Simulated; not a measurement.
# Dielectric response of RbMgF3 (001), MgF2 faces films, part 4 of 5

Wanted: ε of perovskite RbMgF3 (001), MgF2 faces by finite fields on slabs, and the band edges against the vacuum where run.

Plane-wave DFT, PBE, built-in PAW (the session's first sound run).

So far, gap on the k-mesh (eV): step 2 (relaxation, 13 atoms, units 2) 5.94; step 13 (relaxing the slab, 28 atoms, units 5) 6.01; step 14 (single point, 28 atoms, units 5, field 0.1 V/Å) 4.99; step 15 (atoms held, 28 atoms, units 5, field -0.1 V/Å) 4.99; step 17 (field on, atoms free, 28 atoms, units 5, field 0.03 V/Å) 5.92.

**18. Field on, atoms free, 28 atoms, units 5, field -0.03 V/Å**

The opposite sign, again from the field-free geometry; the difference of the two cancels what relaxes without a field.

File input.yaml:

```yaml
crystal:
  lattice:
    - [4.06, 0.0, 0.0]
    - [0.0, 4.06, 0.0]
    - [0.0, 0.0, 38.3]
  atoms:
    - { symbol: Mg, position: [0.5, 0.5, 0.2291425852] }
    - { symbol: F, position: [0.0, 0.5, 0.2253259962] }
    - { symbol: F, position: [0.5, 0.0, 0.2253259962] }
    - { symbol: Rb, position: [0.0, 0.0, 0.2797968102] }
    - { symbol: F, position: [0.5, 0.5, 0.2817216876] }
    - { symbol: Mg, position: [0.5, 0.5, 0.3362150576] }
    - { symbol: F, position: [0.0, 0.5, 0.3358317854] }
    - { symbol: F, position: [0.5, 0.0, 0.3358317854] }
    - { symbol: Rb, position: [0.0, 0.0, 0.3905106151] }
    - { symbol: F, position: [0.5, 0.5, 0.3906779313] }
    - { symbol: Mg, position: [0.5, 0.5, 0.4453388061] }
    - { symbol: F, position: [0.0, 0.5, 0.4453075391] }
    - { symbol: F, position: [0.5, 0.0, 0.4453075391] }
    - { symbol: Rb, position: [0.0, 0.0, 0.4999999988] }
    - { symbol: F, position: [0.5, 0.5, 0.4999999986] }
    - { symbol: Mg, position: [0.5, 0.5, 0.5546611917] }
    - { symbol: F, position: [0.0, 0.5, 0.5546924608] }
    - { symbol: F, position: [0.5, 0.0, 0.5546924608] }
    - { symbol: Rb, position: [0.0, 0.0, 0.6094893839] }
    - { symbol: F, position: [0.5, 0.5, 0.6093220674] }
    - { symbol: Mg, position: [0.5, 0.5, 0.6637849425] }
    - { symbol: F, position: [0.0, 0.5, 0.6641682151] }
    - { symbol: F, position: [0.5, 0.0, 0.6641682151] }
    - { symbol: Rb, position: [0.0, 0.0, 0.7202031907] }
    - { symbol: F, position: [0.5, 0.5, 0.7182783136] }
    - { symbol: Mg, position: [0.5, 0.5, 0.770857416] }
    - { symbol: F, position: [0.0, 0.5, 0.7746740052] }
    - { symbol: F, position: [0.5, 0.0, 0.7746740052] }
kpoints:
  mp_grid: { grid: [6, 6, 1] }
hamiltonian:
  xc: pbe
scf:
  occupations: { method: fixed }
  convergence: { dr2_threshold: 1.0e-10 }
efield:
  axis: 3
  dipole_correction: true
  ramp_position: 0.97
  ramp_width: 0.06
  amplitude: -0.03
relax:
  f_tol: 0.0006
  max_steps: 70
output:
  write_potential: true
  write_density: true
  volumetric_format: npy
```

Run with:

```
> dft run input.yaml --threads 4 --pin off --max-ram 8192MiB --backend cpu --events-out ev --progress --plain --runs-dir out
```

Numbers of over 12 decimals in the logs are rounded to 6 here.

Log:

```text
[...]
Crystal: 28 atoms, lattice volume = 631.322 Å³
Basis set: ecut = 420 eV, 12401 PW (Γ), exchange–correlation on 60×60×540 points (8 copies of the dense FFT grid, shifted against one another)
Bands: 140, of which v1, the nominal top of the filled ones, is band 112 counted from 1 (111 counted from 0)
Symmetry: 8 space group operations
k-points: 10 of 36
[...]
- { symbol: Rb, position: [0, 0, 0.609436] }
[...]
- { symbol: Mg, position: [0.5, 0.5, 0.663736] }
[...]
- { symbol: F, position: [0.5, 0, 0.664183] }
    - { symbol: Rb, position: [0, 0, 0.720150] }
    - { symbol: F, position: [0.5, 0.5, 0.718282] }
    - { symbol: Mg, position: [0.5, 0.5, 0.770816] }
    - { symbol: F, position: [0, 0.5, 0.774707] }
    - { symbol: F, position: [0.5, 0, 0.774707] }
[key lines of the parts left out:]
SCF converged after 5 iterations
Free energy (F): -41664.827566 eV
Fermi energy:    -0.889221 eV
Dipole field:    D = -0.016162 V/Å  (p = -0.056386 e·Å, saw-weighted, corrected)
```

The job ended after 2.3 min (4 threads of Arm Neoverse V1, shared host; peak memory 2.1 GiB; 9.3 min of CPU time).

No atom moved by 0.005 Å in the relaxation.

The relaxation took 6 steps and lowered the energy by 3.2e-4 eV; the largest force on the free atoms ends at 1.8e-4 eV/Å.

The dipole is -0.0564 e·Å, and the gap on the mesh 5.920 eV.

**19. Response with the atoms relaxed, 28 atoms, units 5**

This step: plane-wave DFT, PBE, built-in PAW; response to a field along the normal, atoms relaxed.

This step gave:

```
equivalent conductor thickness p/(ε₀AE) : 20.63 Å
inner field over outer field            : 0.1284
local ε in the middle                   : 7.787
```

Local field over the applied field, running mean. From the potentials at -0.03 and 0.03 V/Å; running mean over 4.06 Å, taken twice. Local field over applied field against z:

```tsv
z (Å)	local field over applied field
4	0.640
6	0.815
8	0.434
10	0.157
12	0.127
14	0.135
16	0.129
18	0.129
20	0.130
22	0.128
24	0.135
26	0.121
28	0.122
30	0.394
32	0.782
```

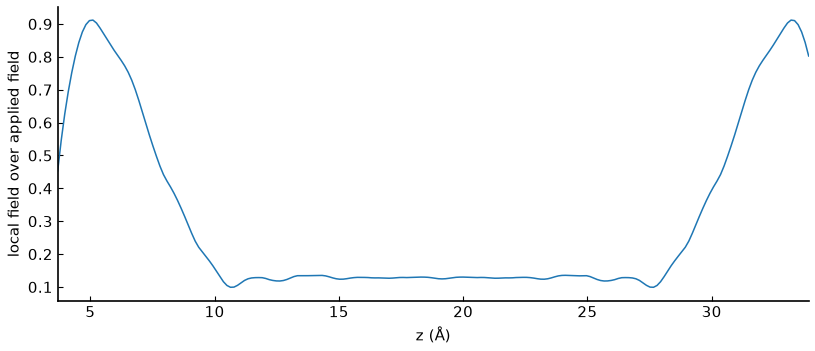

Local field over applied field, plotted against z.

The induced dipole is that of a conductor 20.63 Å thick.

**20. Electronic ε from the series**

This step: plane-wave DFT, PBE, built-in PAW; permittivity from the thickness series, atoms held.

Each added layer adds t(1 − 1/ε) to the dipole term, so the slope against thickness gives ε without a choice of where the film ends.

This step gave:

```yaml
slope: 0.5474
intercept_of_the_fit: 1.342 Å
eps_of_the_interior: 2.210
```

Equivalent conductor thickness against distance between the outer atoms:

```tsv
distance between the outer atoms (Å)	equivalent conductor thickness (Å)
8.47	5.98
12.66	8.27
21.04	12.9
```

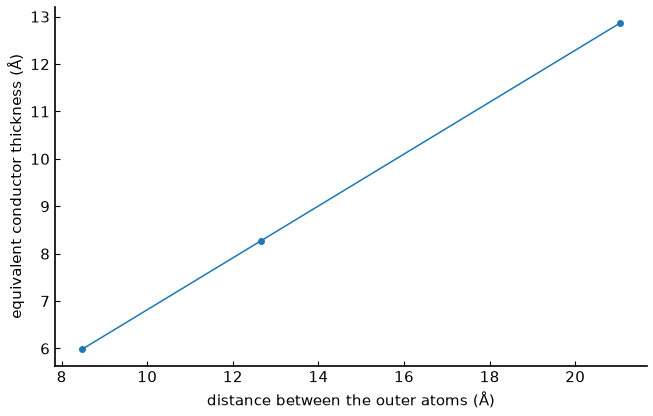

Equivalent conductor thickness against distance between the outer atoms.

By hand, from the thinnest and the thickest film: slope = (12.861 − 5.982) / (21.040 − 8.475) = 0.547, so ε = 1/(1 − 0.547) = 2.21.

**21. Static ε from the series**

This step: plane-wave DFT, PBE, built-in PAW; permittivity from the thickness series, atoms relaxed.

The same fit for the relaxed films. The nearer its slope lies to 1, the more ε hangs on small errors.

Numbers from this step:

```
slope                : 0.8690
intercept of the fit : 2.350 Å
ε of the interior    : 7.633
```

Table of equivalent conductor thickness by distance between the outer atoms:

```tsv
distance between the outer atoms (Å)	equivalent conductor thickness (Å)
8.47	9.71
21.04	20.6
```

By hand, from the thinnest and the thickest film: slope = (20.633 − 9.715) / (21.039 − 8.475) = 0.869, so ε = 1/(1 − 0.869) = 7.63. One nm of such a film has the capacitance of 3.9/7.63 = 0.51 nm of SiO₂ (its equivalent oxide thickness).

**22. The bulk crystal**

This step: plane-wave DFT, PBE, built-in PAW.

System of this step: perovskite RbMgF3. It takes space group Pm-3m (No. 221, cubic). Conventional cell: a = 4.060 Å, b = 4.060 Å, c = 4.060 Å, α = 90.00°, β = 90.00°, γ = 90.00°. Rb has 12 F at 2.87 Å nearest. Nearest to Mg lie 6 F at 2.03 Å. F has 2 Mg at 2.03 Å and 4 Rb at 2.87 Å nearest. Farther neighbours and most contacts between anions are not listed.

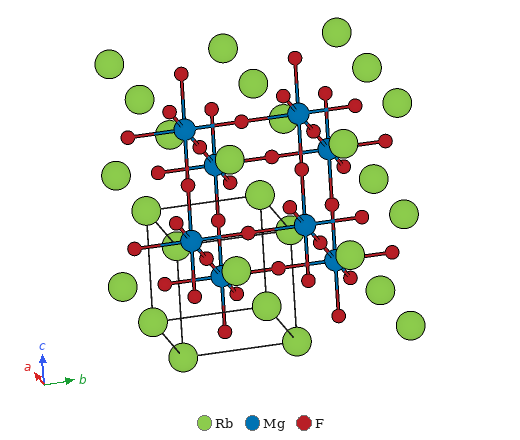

The cell of this step (rubidium green, magnesium blue, fluorine red). 2×2×2 cells are drawn. Some periodic images of atoms are drawn too.

Band edges are better read in the bulk than in a thin slab, where confinement and surface states shift them. The bulk run gives them against its mean potential.

File input.yaml:

```yaml
crystal:
  lattice:
    - [4.06, 0.0, 0.0]
    - [0.0, 4.06, 0.0]
    - [0.0, 0.0, 4.06]
  atoms:
    - { symbol: Rb, position: [0.0, 0.0, 0.0] }
    - { symbol: Mg, position: [0.5, 0.5, 0.5] }
    - { symbol: F, position: [0.5, 0.5, 0.0] }
    - { symbol: F, position: [0.0, 0.5, 0.5] }
    - { symbol: F, position: [0.5, 0.0, 0.5] }
kpoints:
  mp_grid: { grid: [8, 8, 8] }
  band_path: { path: [VBM, CBM], npoints: 1 }
hamiltonian:
  xc: pbe
scf:
  occupations: { method: fixed }
  convergence: { dr2_threshold: 1.0e-09 }
output:
  eigenvalues: true
checkpoint:
  write: bulk.run
  compress: false
  write_wavefunctions: false
```

Log:

```text
[...]
Crystal: 5 atoms, lattice volume = 66.923 Å³
Basis set: ecut = 420 eV, 1357 PW (Γ)
Bands: 25, of which v1, the nominal top of the filled ones, is band 20 counted from 1 (19 counted from 0)
Symmetry: 48 space group operations
[...]
k-points: 35 of 512
[...]
SCF iter   1: F=—  HF=-7624.058689 eV  |F-HF|=—  |Δ(HF+E_count)|=         —  Δρ=5.57e-4  dr2=6.23e-5  ethr=1.77e-3  ⟨swp⟩=4.9  Hψ=3753  notcnv=0  defer=87
[...]
SCF iter   7: F=-7624.058978 eV  HF=-7624.058978 eV  |F-HF|=7.09e-11  |Δ(HF+E_count)|=   2.91e-9  Δρ=2.15e-7  dr2=2.27e-11  ethr=2.50e-12  ⟨swp⟩=9.3  Hψ=3431  notcnv=0
SCF 1 converged in 7 iterations: F = -7624.058978 eV  dr2 = 2.27e-11
[...]
SCF converged after 7 iterations
Free energy (F): -7624.058978 eV
[...]
Internal energy: -7624.058978 eV  (E = F + TS)
E sigma→0 (E₀):  -7624.058978 eV
Fermi energy:    3.254411 eV
[...]
--- Band table (eV; the first three rows and the last of 35) ---
  k-point 0: bands = [... 16 lower, 2.6687, 3.0842, 3.0842, 3.0842, 10.5978, 13.0889, 13.0889, 15.7216, ... 1 higher]
  k-point 1: bands = [... 16 lower, 2.6397, 2.9289, 3.0482, 3.0482, 10.8893, 13.2430, 13.3173, 15.8052, ... 1 higher]
  k-point 2: bands = [... 16 lower, 2.5880, 2.5880, 2.9510, 2.9510, 11.6468, 13.6331, 13.8702, 16.0021, ... 1 higher]
  k-point 34: bands = [... 16 lower, 2.2405, 3.2544, 3.2544, 3.2544, 13.4299, 13.4299, 13.4299, 17.6100, ... 1 higher]
```

Wall time 2.1 s (4 threads); peak memory 0.35 GiB.

This step gave:

- gap on the k-mesh: 7.343 eV
- gap along the path: 7.343 eV
- smallest direct gap along the path: 7.514 eV
- gap, the smaller of path and mesh: 7.343 eV

The gap is 7.34 eV.

**23. Band edges against the vacuum, levels PBE**

This step: plane-wave DFT, PBE, built-in PAW; band edges against the vacuum, bulk levels by PBE.

System of this step: RbMgF3 (001), MgF2 faces, 5 units. The cell holds 28 atoms: 6 Mg, 17 F and 5 Rb. Its edges and angles: a = 4.060 Å, b = 4.060 Å, c = 38.300 Å, α = 90.0°, β = 90.0°, γ = 90.0°. It derives from RbMgF3 (perovskite RbMgF3). Vacuum lies along c.

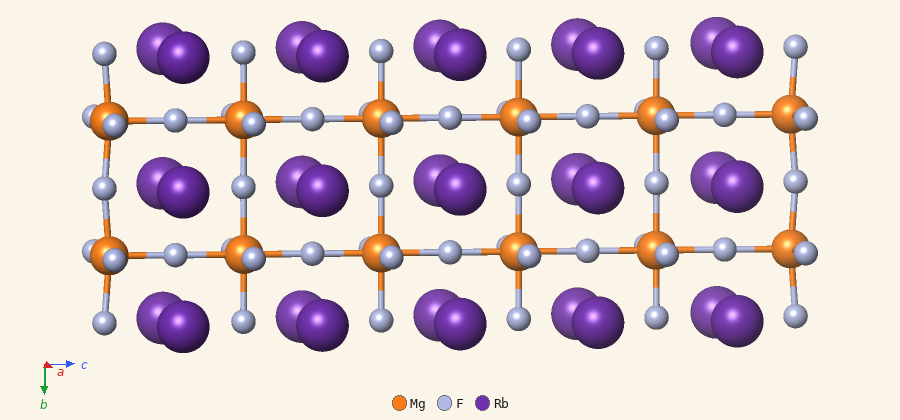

The cell of this step (magnesium orange, fluorine light blue, rubidium purple). 1×2×1 cells are drawn. Some periodic images of atoms are drawn too.

The averaged potential in the middle of the thickest slab ties the bulk's levels to the vacuum level.

File align.yaml:

```yaml
surface:
  bulk: { run: bulk.run }
  slab: { run: rel5.run, axis: 3 }
  face: plus
  period: 4.06
```

Run with:

```
> dft align-bands align.yaml -- --threads 4 --pin off
```

Log:

```text
plus face
ionisation energy 7.836 eV
electron affinity 0.492 eV
  bulk: levels by pbe on the potential of pbe; from 17.12 to 21.18 Å its average varies by 0.4647 eV and climbs by +0.0000; the bulk's density to 3.18 % (its layers are strained against the bulk's: take a thicker slab or side, or run the bulk at their strain); the bulk's run parts from the cell's at basis.xc_grid
  vacuum: slopes by 0.0001 eV/Å; line-up 8.8249 eV
  the slab's own level stands +0.372 eV from the bulk's
  of the slab's run: its band edges are its mesh's, and a band can turn off it. A run with kpoints.band_path: { path: [VBM, CBM], npoints: 1 } finds the zone's; about 19.150 Å the layers repeat after 4.1893 Å and not after the period of 4.0600 Å: give that distance, and run the bulk at this side's strain, or take a thicker slab or side; the potential's macroscopic average varies by 0.4647 eV from 17.120 to 21.180 Å, more than 0.03 eV: the crystal is too thin there to have an interior, or the window reaches out of it, or the period is not the layers'
```

Wall time 0.07 s (4 threads).

This step gave:

```yaml
ionisation_energy: 7.836 eV
electron_affinity: 0.4921 eV
slab_level_shift: 0.3717 eV
```

Check by hand: ionisation energy less affinity, 7.84 − (0.49) = 7.34 eV, is the bulk gap at this level.

The program warns that the averaged potential varies by 0.46 eV in the slab's middle, which these edges carry as an error.

**24. The bulk with HSE06**

This step: plane-wave DFT, HSE06, built-in PAW.

System of this step: perovskite RbMgF3. The structure is cubic, space group Pm-3m (No. 221). The conventional cell has a = 4.060 Å, b = 4.060 Å, c = 4.060 Å, α = 90.00°, β = 90.00°, γ = 90.00°. Nearest to Rb lie 12 F at 2.87 Å. Nearest to Mg lie 6 F at 2.03 Å. Nearest to F lie 2 Mg at 2.03 Å and 4 Rb at 2.87 Å. Farther neighbours and most contacts between anions are not listed.

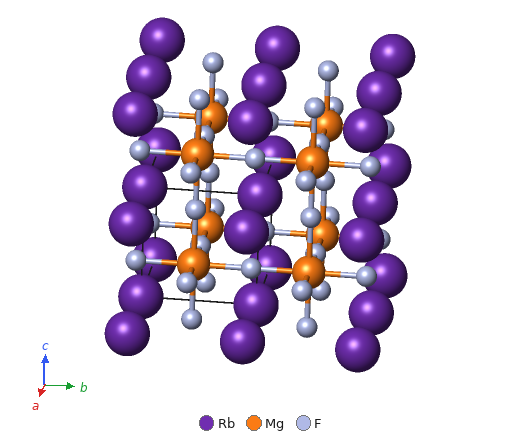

The cell of this step (rubidium purple, magnesium orange, fluorine light blue). 2×2×2 cells are drawn. Some periodic images of atoms are drawn too.

A hybrid functional removes part of the gap error, and is affordable in the small bulk cell.

input.yaml, the sections that differ from step 22:

```yaml
kpoints:
  mp_grid: { grid: [6, 6, 6] }
hamiltonian:
  xc: hse06
scf:
  occupations: { method: fixed }
  convergence: { dr2_threshold: 1.0e-08 }
checkpoint:
  write: bulk-hse.run
  compress: false
  write_wavefunctions: false
# crystal, output: as in step 22
```

Run with:

```
> dft run input.yaml --threads 4 --pin off --max-ram 8192MiB --backend cpu --events-out ev --progress --plain --runs-dir out
```

Log:

```text
[...]
davidson cushion auto → on  (no smearing: the cushion is to keep the highest requested band from converging to the state above it; pin scf.eigensolver.cushion to override)
Crystal: 5 atoms, lattice volume = 66.923 Å³
Basis set: ecut = 420 eV, 1357 PW (Γ)
Bands: 25, of which v1, the nominal top of the filled ones, is band 20 counted from 1 (19 counted from 0)
Symmetry: 48 space group operations
[...]
k-points: 20 of 216
[...]
SCF iter   1: F=—  HF=-7624.058807 eV  |F-HF|=—  |Δ(HF+E_count)|=         —  Δρ=1.18e-3  dr2=6.53e-4  ethr=1.77e-3  ⟨swp⟩=2.0  Hψ=3515  notcnv=0
[...]
SCF iter   2: F=-7624.059066 eV  HF=-7624.058975 eV  |F-HF|=9.09e-5  |Δ(HF+E_count)|=   1.68e-4  Δρ=3.73e-4  dr2=5.17e-5  ethr=1.31e-7  ⟨swp⟩=2.3  Hψ=2729  notcnv=0
SCF 1 stopped early in 2 iterations: F = -7624.059066 eV  dr2 = 5.17e-5
[...]
Exchange kernel: α = 0.2500, screened, ω = 0.2079 Å⁻¹, Wigner–Seitz truncation, v(0) = 1046.8073 eV·Å³, q-mesh 6×6×6, nearest image of the exchange supercell L = 24.36 Å, pair-density grid 20×20×20, without the augmentation charges, whose exchange is taken in its separable form by FFT convolution over the k-point mesh (sized by the pseudopotential files, 30×30×30 at the most), smooth part of the exact exchange by density-matrix convolution
Frozen-core exchange: fock
SCF iter   1: F=—  HF=-7626.501114 eV  |F-HF|=—  |Δ(HF+E_count)|=         —  Δρ=7.73e-3  dr2=4.06e-2  ethr=1.29e-6  ⟨swp⟩=6.7  Hψ=2512  notcnv=0
[...]
SCF iter   7: F=-7626.495716 eV  HF=-7626.495716 eV  |F-HF|=6.00e-11  |Δ(HF+E_count)|=   1.79e-5  Δρ=4.46e-6  dr2=3.39e-7  ethr=7.84e-10  ⟨swp⟩=5.0  Hψ=2021  notcnv=0
SCF 2 stopped early in 7 iterations: F = -7626.495716 eV  dr2 = 3.39e-7
hybrid outer 1: dexx = +9.206e-3 eV, tail = 4.69e-5 eV
[...]
Frozen-core exchange: fock
SCF iter   1: F=—  HF=-7626.495923 eV  |F-HF|=—  |Δ(HF+E_count)|=         —  Δρ=6.14e-5  dr2=2.25e-6  ethr=5.86e-7  ⟨swp⟩=2.0  Hψ=1101  notcnv=0
[...]
SCF iter   4: F=-7626.495922 eV  HF=-7626.495922 eV  |F-HF|=1.75e-9  |Δ(HF+E_count)|=  3.83e-10  Δρ=2.56e-6  dr2=2.37e-9  ethr=3.94e-11  ⟨swp⟩=3.1  Hψ=1492  notcnv=0
SCF 3 converged in 4 iterations: F = -7626.495922 eV  dr2 = 2.37e-9
hybrid outer 2: dexx = +3.209e-7 eV, tail = 2.35e-8 eV, Δε = 2.71e-3 eV (about 1.04e-4 eV left of the loop's levels)
hybrid SCF converged: 2 outer / 11 inner (+2 warm-up), last move |dexx| = 3.21e-7 eV, tail = 2.35e-8 eV
[...]
Free energy (F): -7626.495923 eV
Frozen-core exchange: fock
[...]
Internal energy: -7626.495923 eV  (E = F + TS)
E sigma→0 (E₀):  -7626.495923 eV
Fermi energy:    1.540803 eV
[...]
--- Band table (eV; the first three rows and the last of 20) ---
  k-point 0: bands = [... 16 lower, 0.9205, 1.4119, 1.4119, 1.4119, 11.1449, 13.5560, 13.5560, 16.3279, ... 1 higher]
  k-point 1: bands = [... 16 lower, 0.8750, 1.1452, 1.3438, 1.3438, 11.6551, 13.8310, 13.9705, 16.4923, ... 1 higher]
  k-point 2: bands = [... 16 lower, 0.8379, 0.8379, 1.1746, 1.1746, 12.8718, 14.4285, 14.7283, 16.8167, ... 1 higher]
  k-point 19: bands = [... 16 lower, 0.5602, 1.5408, 1.5408, 1.5408, 14.0047, 14.0047, 14.0047, 18.6101, ... 1 higher]
```

The job ended after 12 s (4 threads; peak memory 2.3 GiB).

This step gave:

| Quantity | Value |
| --- | --- |
| gap on the k-mesh | 9.604 eV |

The gap is 9.60 eV.

**25. Band edges against the vacuum, levels HSE06**

This step: plane-wave DFT, PBE, built-in PAW; band edges against the vacuum, bulk levels by HSE06.

System of this step: RbMgF3 (001), MgF2 faces, 5 units. The cell holds 28 atoms: 6 Mg, 17 F and 5 Rb. Cell: a = 4.060 Å, b = 4.060 Å, c = 38.300 Å, α = 90.0°, β = 90.0°, γ = 90.0°. It derives from RbMgF3 (perovskite RbMgF3). Vacuum lies along c.

The same line-up with the hybrid's levels.

File align.yaml:

```yaml
surface:
  bulk: { run: bulk.run, levels_from: { run: bulk-hse.run } }
  slab: { run: rel5.run, axis: 3 }
  face: plus
  period: 4.06
```

Run with:

```
> dft align-bands align.yaml -- --threads 4 --pin off
```

Log:

```text
plus face
ionisation energy 9.549 eV
electron affinity -0.055 eV
  bulk: levels by hse06 on the potential of pbe; from 17.12 to 21.18 Å its average varies by 0.4647 eV and climbs by +0.0000; the bulk's density to 3.18 % (its layers are strained against the bulk's: take a thicker slab or side, or run the bulk at their strain); the bulk's run parts from the cell's at basis.xc_grid, basis.xc_grid of the levels' run
  vacuum: slopes by 0.0001 eV/Å; line-up 8.8249 eV
  of the bulk's run: of the levels' run: its band edges are its mesh's, and a band can turn off it. A run with kpoints.band_path: { path: [VBM, CBM], npoints: 1 } finds the zone's
[...]
```

It took 0.09 s on 4 threads.

Numbers from this step:

| Quantity | Value |
| --- | --- |
| ionisation energy | 9.549 eV |
| electron affinity | -0.05493 eV |

Check by hand: ionisation energy less affinity, 9.55 − (-0.05) = 9.60 eV, is the bulk gap at this level.

The program warns that the averaged potential varies by 0.46 eV in the slab's middle, which these edges carry as an error.

(Part 4 of 5 ends here.)

[Logs are printed without paths, hosts, clocks, repeated set-up lines and the standing remarks that a program may print on its own settings, such as how far it seeks lower states.]

[Hosts, paths, dates, database ids (printed as entryN), source tags and the programs' standing remarks are cut or masked in the printed files.]

[Maps of the electrostatic potential energy from the program leave out the sawtooth potential of an applied field or a dipole correction, so their vacuum need not be flat; planar profiles and work functions include it.]
